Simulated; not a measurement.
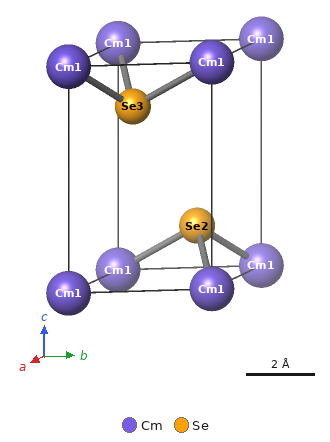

*The structure (ball-and-stick view of the cell of the calculation, seen slightly off an axis; atoms are numbered from 1 in the order of the input).*

## Single-point calculation of CmSe₂ (part 1 of 2)

CmSe₂ (P-3m1, 3 atoms in the cell), computed with DFT HSE06, scalar-relativistic, plane waves, PAW, spin-polarised (unnamed code).

The structure was built on a prototype by a generator; it need not be a known phase. Figures and captions count atoms from 1; the log counts them from 0 in places.

**Input file**
```yaml
crystal:
  lattice:
    - [4.2959020083, 0.0, 0.0]
    - [-2.1479510042, 3.7203602714, 0.0]
    - [0.0, 0.0, 6.7864745326]
  atoms:
    - { symbol: Cm, position: [0.0, 0.0, 0.0], spin: 7.31 }
    - { symbol: Se, position: [0.3333333333, 0.6666666667, 0.216741089] }
    - { symbol: Se, position: [0.6666666667, 0.3333333333, 0.783258911] }
basis:
  ecutwfc: 420
  ecutrho_ratio: 4
kpoints:
  mp_grid: { grid: [6, 6, 4] }
hamiltonian:
  xc: hse06
scf:
  occupations: { method: gaussian, width: 0.05 }
output:
  forces: true
  stress: true
  eigenvalues: true
  populations: true
  hubbard: { sites: [{ species: Cm, l: f }] }
  write_density: true
  write_potential: true
  elf: true
  volumetric_format: npy
magnetization:
  spin_polarized: true
checkpoint:
  read: start.run
  write: ck
  compress: false
  write_wavefunctions: false
  write_every: 100000
```

Launch command:
```bash
dft run input.yaml --threads 2 --pin off --max-ram 3072MiB --backend cpu --events-out ev --progress --plain --runs-dir out
```

**What the program printed**
```
Warning: output.stress: scf.convergence.dr2_threshold = 1e-7 eV (the SCF's general default) is looser than the 3e-10 eV advised for a printed stress (1e-10 eV for each atom of the cell: 3). What an SCF threshold leaves in a stress goes as its square root, and in the free energy as the threshold itself, and one threshold admits the most on a small cell: of the crystals measured, under no hybrid functional and no lock of the moments, on runs that ended without the residual-converged pass, on stresses that held no estimate of that error, the worst erred by over 100 MPa in a component at 1e-7 eV an atom and by under 5 at 1e-10. Set scf.convergence.dr2_threshold to 3e-10 eV or tighter. The threshold is an SCF's pass mark: one that does not reach it within its budget of iterations ends unconverged, or closes short of it on a stop that the run arms, and scf.convergence.dr2_threshold's page says what that costs each kind of run
Warning: output.stress: scf.exx.energy_threshold = 1e-6 eV is looser than the 3e-8 eV advised for a stress under a hybrid functional (1e-8 eV for each atom of the cell: 3). Every SCF of the exchange loop can meet its threshold on dr2 while the loop round them stops early: no threshold on dr2 bounds what that leaves in the stress. Set scf.exx.energy_threshold to 3e-8 eV or tighter. The threshold is the loop's pass mark: a loop that does not reach it within its budget of cycles ends unconverged, and scf.exx.energy_threshold's page has the law
Warning: checkpoint.read: hamiltonian.xc differs: saved pbe, current hse06; the SCF iterates under this deck's functional from the saved state
Warning: checkpoint.read: the saved state's DFT+U term is not this run's: `term`: saved present, current none. As far as this difference goes, the run starts from the state without its orbitals and occupation matrices. It converges under its own deck, and can end on the saved state's solution where another lies lower in energy: compare its result with that of a run that reads no state
Cm: projections on atomic orbitals take those of the free atom [Xe 4f14 5d10] 5f7 6s2 6p6 6d1 7s2, of charge +0.00 (hamiltonian.pseudopotentials.projection_atoms); the dataset's partial waves leave at most 1.5e-4 of an orbital's norm unspanned inside its sphere
Engine: dft, aarch64-unknown-linux-gnu
Pseudopotentials: kind: paw
Pseudopotential: Cm, paw, valence charge 18, recommended cutoff 420 eV (normal), Cm.paw
Pseudopotential: Se, paw, valence charge 16, recommended cutoff 420 eV (normal), Se.paw
Functional definition: HSE06
  parameter a = 0.25
  parameter omega = 0.11/bohr
  exchange = pbe_x - a*pbe_x_sr(omega) + a*exact_x_sr(omega)
  correlation = pbe_c
Crystal: 3 atoms, lattice volume = 108.463 Å³
Basis set: ecut = 420 eV, 2117 PW (Γ), exchange–correlation on 60×60×96 points (8 copies of the dense FFT grid, shifted against one another)
Bands: 35, of which v1, the nominal top of the filled ones, is band 25 counted from 1 (24 counted from 0)
Symmetry: 12 space group operations
Space group: P-3m1 (ITA 164), of the structure as read, at distance tolerance 4.8e-5 Å
Magnetic group: BNS 164.85 (UNI 1315), of the structure as read, at distance tolerance 4.8e-5 Å
k-points: 24 of 144
Non-local potential: Cm, projectors of the file, l = 0: 3, l = 1: 2, l = 2: 2, l = 3: 3
Non-local potential: Se, projectors of the file, l = 0: 2, l = 1: 2, l = 2: 3, l = 3: 1
PAW form: soft (Blöchl's): semilocal exchange-correlation on the pseudo side does not see the compensation charge
PAW frozen core: Cm, regenerated for the run's functional, and the local potential with it (the file was generated under x = pbe(κ = 0.804, μ = 0.2195149727645171), c = pbe(β = 0.06672455060314922))
PAW frozen core: Se, regenerated for the run's functional, and the local potential with it (the file was generated under x = pbe(κ = 0.804, μ = 0.2195149727645171), c = pbe(β = 0.06672455060314922))
PAW one-centre angular grid: Cm, 590 points (default); XC on 64 Gauss nodes
PAW one-centre angular grid: Se, 590 points (default); XC on 64 Gauss nodes
Initial density: read from a saved state, or passed on in memory by an earlier SCF of this step, an earlier step, the calling program or the single point that the run made first
Starting moments: Σ|m| = 7.31 μB on 1 of 3 sites; this step starts from the density that it was given
Initial wavefunctions: pseudopotential atomic-orbital guess
Functional: x = pbe(κ = 0.804, μ = 0.2195149727645171) + 0.25 (exact − pbe) at short range (hse, ω = 0.20786987370883472 Å⁻¹), c = pbe(β = 0.06672455060314922); HSE06 as pw.x's `hse` composes it (authors' and Libxc's form: `xc: wpbeh`)
Exchange kernel: α = 0.2500, screened, ω = 0.2079 Å⁻¹, Wigner–Seitz truncation, v(0) = 1046.8757 eV·Å³, q-mesh 6×6×4, nearest image of the exchange supercell L = 25.78 Å, pair-density grid 20×20×30, without the augmentation charges, whose exchange is taken in its separable form by FFT convolution over the k-point mesh (sized by the pseudopotential files, 25×25×48 at the most), smooth part of the exact exchange by density-matrix convolution
Frozen-core exchange: fock
iter 1 solved again at ethr=2.19e-5 eV; its pass at ethr=1.00e-1 eV (dr2=1.10e-2 eV) is discarded
SCF iter   1: F=—  HF=-27136.947175 eV  |F-HF|=—  |Δ(HF+E_count)|=         —  Δρ=4.63e-3 (↑4.63e-3 ↓2.34e-3)  dr2=2.08e-2  dr2_m=9.46e-3  M=6.000 μB ∫|m|=7.930 μB  β_m=0.30  ethr=2.19e-5  ⟨swp⟩=5.3  Hψ=9983  notcnv=0
preconditioner: auto → none  [insulator: Δε(μ)=0.101 eV  Ē_g=11.516 eV  σ=0.050 eV  W_gap=0.82  n_scr=22 (ndim 8)  ℏωp=17.8 eV  f_vac=0.236  D(μ)=1.12/eV (n_scr^D=2)]
SCF iter   2: F=—  HF=-27136.981762 eV  |F-HF|=—  |Δ(HF+E_count)|=   3.46e-2  Δρ=3.25e-3 (↑3.25e-3 ↓1.95e-3)  dr2=8.35e-3  dr2_m=5.52e-3  M=6.000 μB ∫|m|=7.954 μB  β_m=0.54  ethr=2.19e-5  ⟨swp⟩=3.0  Hψ=3966  notcnv=0
SCF iter   3: F=—  HF=-27136.986854 eV  |F-HF|=—  |Δ(HF+E_count)|=   5.09e-3  Δρ=1.00e-3 (↑8.78e-4 ↓1.00e-3)  dr2=1.30e-3  dr2_m=8.06e-4  M=6.000 μB ∫|m|=8.007 μB  β_m=0.62  ethr=8.29e-6  ⟨swp⟩=3.5  Hψ=4730  notcnv=0
SCF iter   4: F=—  HF=-27136.988045 eV  |F-HF|=—  |Δ(HF+E_count)|=   1.19e-3  Δρ=6.81e-4 (↑6.81e-4 ↓1.79e-4)  dr2=1.10e-3  dr2_m=1.58e-4  M=6.000 μB ∫|m|=8.033 μB  β_m=0.54  ethr=1.78e-6  ⟨swp⟩=4.1  Hψ=4104  notcnv=0  defer=1
iter 5 solved again at ethr=5.00e-8 eV; its pass at ethr=1.78e-6 eV (dr2=2.50e-5 eV) is discarded
SCF iter   5: F=—  HF=-27136.987817 eV  |F-HF|=—  |Δ(HF+E_count)|=   2.28e-4  Δρ=1.93e-4 (↑1.22e-4 ↓1.93e-4)  dr2=3.09e-5  dr2_m=1.61e-5  M=6.000 μB ∫|m|=8.040 μB  β_m=0.61  ethr=5.00e-8  ⟨swp⟩=3.9  Hψ=7235  notcnv=0  defer=6
SCF iter   6: F=-27136.987836 eV  HF=-27136.987835 eV  |F-HF|=8.75e-7  |Δ(HF+E_count)|=   1.79e-5  Δρ=6.44e-5 (↑6.44e-5 ↓5.91e-5)  dr2=4.26e-6  dr2_m=3.31e-6  M=6.000 μB ∫|m|=8.042 μB  ethr=5.00e-8  ⟨swp⟩=3.7  Hψ=3635  notcnv=0  defer=2
SCF 1 stopped early in 6 iterations: F = -27136.987836 eV  dr2 = 4.26e-6
  Residual-converged pass: ⟨swp⟩=3.8  Hψ=4719  notcnv=0  max |occ|·‖R‖ = 6.5e-6 eV (tolerance 6.7e-6 eV)  dr2=4.34e-6  dr2_m=3.36e-6  dr2_onsite=1.70e-6  max |Δocc| = 9.9e-9
  greatest PAW one-centre occupation: 1.000 electrons in one spin orbital (limit 2), on the Se atom at site 2 (counted from 0), in its partial waves of l = 2
hybrid outer 1: dexx = +6.175e-2 eV, tail = 3.44e-4 eV
Initial density: handed on by an earlier stage of this run
Initial wavefunctions: those handed on with the density
Exchange kernel: α = 0.2500, screened, ω = 0.2079 Å⁻¹, Wigner–Seitz truncation, v(0) = 1046.8757 eV·Å³, q-mesh 6×6×4, nearest image of the exchange supercell L = 25.78 Å, pair-density grid 20×20×30, without the augmentation charges, whose exchange is taken in its separable form by FFT convolution over the k-point mesh (sized by the pseudopotential files, 25×25×48 at the most), smooth part of the exact exchange by density-matrix convolution
Frozen-core exchange: fock
SCF iter   1: F=—  HF=-27136.987208 eV  |F-HF|=—  |Δ(HF+E_count)|=         —  Δρ=6.15e-5 (↑6.15e-5 ↓4.99e-5)  dr2=1.59e-5  dr2_m=1.16e-6  M=6.000 μB ∫|m|=8.042 μB  β_m=0.30  ethr=3.44e-6  ⟨swp⟩=3.9  Hψ=3603  notcnv=0
preconditioner: auto → none  [insulator: Δε(μ)=0.110 eV  Ē_g=11.581 eV  σ=0.050 eV  W_gap=0.84  n_scr=22 (ndim 8)  ℏωp=17.8 eV  f_vac=0.236  D(μ)=1.07/eV (n_scr^D=2)]
SCF iter   2: F=—  HF=-27136.987215 eV  |F-HF|=—  |Δ(HF+E_count)|=   7.03e-6  Δρ=5.78e-5 (↑5.78e-5 ↓3.59e-5)  dr2=4.87e-6  dr2_m=1.00e-6  M=6.000 μB ∫|m|=8.042 μB  β_m=0.42  ethr=3.04e-8  ⟨swp⟩=4.1  Hψ=4761  notcnv=0  defer=1
SCF iter   3: F=—  HF=-27136.987215 eV  |F-HF|=—  |Δ(HF+E_count)|=   3.17e-7  Δρ=1.85e-5 (↑1.85e-5 ↓1.66e-5)  dr2=5.42e-7  dr2_m=2.05e-7  M=6.000 μB ∫|m|=8.042 μB  β_m=0.49  ethr=9.66e-9  ⟨swp⟩=3.3  Hψ=3381  notcnv=0  defer=3
SCF iter   4: F=—  HF=-27136.987215 eV  |F-HF|=—  |Δ(HF+E_count)|=   1.32e-7  Δρ=8.44e-6 (↑8.42e-6 ↓8.44e-6)  dr2=9.98e-8  dr2_m=5.46e-8  M=6.000 μB ∫|m|=8.042 μB  β_m=0.54  ethr=1.03e-9  ⟨swp⟩=4.0  Hψ=4090  notcnv=0  defer=11
SCF iter   5: F=—  HF=-27136.987215 eV  |F-HF|=—  |Δ(HF+E_count)|=   5.19e-8  Δρ=3.44e-6 (↑3.44e-6 ↓3.02e-6)  dr2=1.22e-8  dr2_m=8.54e-9  M=6.000 μB ∫|m|=8.042 μB  β_m=0.60  ethr=1.95e-10  ⟨swp⟩=4.4  Hψ=4034  notcnv=0  defer=13
SCF iter   6: F=—  HF=-27136.987215 eV  |F-HF|=—  |Δ(HF+E_count)|=   1.10e-8  Δρ=1.55e-6 (↑1.55e-6 ↓9.96e-7)  dr2=2.31e-9  dr2_m=1.29e-9  M=6.000 μB ∫|m|=8.042 μB  β_m=0.60  ethr=2.38e-11  ⟨swp⟩=4.2  Hψ=4163  notcnv=0  defer=15
SCF iter   7: F=—  HF=-27136.987215 eV  |F-HF|=—  |Δ(HF+E_count)|=   1.33e-9  Δρ=5.66e-7 (↑5.66e-7 ↓3.47e-7)  dr2=1.68e-10  dr2_m=1.97e-10  M=6.000 μB ∫|m|=8.042 μB  β_m=0.71  ethr=4.38e-12  ⟨swp⟩=4.1  Hψ=3523  notcnv=0  defer=13
SCF iter   8: F=-27136.987215 eV  HF=-27136.987215 eV  |F-HF|=2.18e-11  |Δ(HF+E_count)|=  3.97e-10  Δρ=1.74e-7 (↑1.03e-7 ↓1.74e-7)  dr2=3.81e-11  dr2_m=1.29e-11  M=6.000 μB ∫|m|=8.042 μB  ethr=1.00e-12  ⟨swp⟩=3.7  Hψ=3577  notcnv=0
SCF 2 converged in 8 iterations: F = -27136.987215 eV  dr2 = 3.81e-11
  Residual-converged pass: ⟨swp⟩=3.1  Hψ=3671  notcnv=0  max |occ|·‖R‖ = 2.7e-7 eV (tolerance 2.7e-7 eV)  dr2=3.99e-11  dr2_m=1.28e-11  dr2_onsite=9.50e-12  max |Δocc| = 5.0e-13
hybrid outer 2: dexx = +5.152e-6 eV, tail = 1.33e-7 eV, Δε = 8.77e-3 eV (about 2.66e-4 eV left of the loop's levels), ΔF = 1.07e-2 eV/Å (tail 1.73e-3)
Exchange kernel: α = 0.2500, screened, ω = 0.2079 Å⁻¹, Wigner–Seitz truncation, v(0) = 1046.8757 eV·Å³, q-mesh 6×6×4, nearest image of the exchange supercell L = 25.78 Å, pair-density grid 20×20×30, without the augmentation charges, whose exchange is taken in its separable form by FFT convolution over the k-point mesh (sized by the pseudopotential files, 25×25×48 at the most), smooth part of the exact exchange by density-matrix convolution
Frozen-core exchange: fock
SCF iter   1: F=—  HF=-27136.987215 eV  |F-HF|=—  |Δ(HF+E_count)|=         —  Δρ=3.01e-6 (↑3.01e-6 ↓1.29e-6)  dr2=3.93e-9  dr2_m=4.24e-9  M=6.000 μB ∫|m|=8.043 μB  β_m=0.30  ethr=1.33e-9  ⟨swp⟩=6.2  Hψ=3682  notcnv=0
preconditioner: auto → none  [insulator: Δε(μ)=0.110 eV  Ē_g=11.582 eV  σ=0.050 eV  W_gap=0.84  n_scr=22 (ndim 8)  ℏωp=17.8 eV  f_vac=0.236  D(μ)=1.07/eV (n_scr^D=2)]
SCF iter   2: F=—  HF=-27136.987215 eV  |F-HF|=—  |Δ(HF+E_count)|=   4.01e-9  Δρ=2.37e-6 (↑2.37e-6 ↓1.23e-6)  dr2=1.68e-9  dr2_m=3.00e-9  M=6.000 μB ∫|m|=8.043 μB  β_m=0.58  ethr=6.84e-12  ⟨swp⟩=4.2  Hψ=4564  notcnv=0  defer=4
SCF iter   3: F=—  HF=-27136.987215 eV  |F-HF|=—  |Δ(HF+E_count)|=  2.91e-10  Δρ=3.40e-7 (↑2.69e-7 ↓3.40e-7)  dr2=3.26e-10  dr2_m=2.69e-11  M=6.000 μB ∫|m|=8.043 μB  β_m=0.59  ethr=3.30e-12  ⟨swp⟩=3.9  Hψ=3688  notcnv=0  defer=5
SCF iter   4: F=-27136.987215 eV  HF=-27136.987215 eV  |F-HF|=4.00e-11  |Δ(HF+E_count)|=  1.82e-11  Δρ=1.76e-7 (↑1.76e-7 ↓1.03e-7)  dr2=4.58e-11  dr2_m=1.59e-11  M=6.000 μB ∫|m|=8.043 μB  ethr=1.00e-12  ⟨swp⟩=3.1  Hψ=3462  notcnv=0
SCF 3 converged in 4 iterations: F = -27136.987215 eV  dr2 = 4.58e-11
  Residual-converged pass: ⟨swp⟩=2.9  Hψ=3571  notcnv=0  max |occ|·‖R‖ = 2.7e-7 eV (tolerance 2.7e-7 eV)  dr2=4.91e-11  dr2_m=1.58e-11  dr2_onsite=2.74e-11  max |Δocc| = 1.1e-13
```

Cost: the HSE06 single point behind this (3 atoms in its input) took 4 min of wall time on 2 threads of Arm Neoverse V1, with a peak memory of 2.3 GiB. The host was shared, so the time is rough. The unnamed code was a development build.
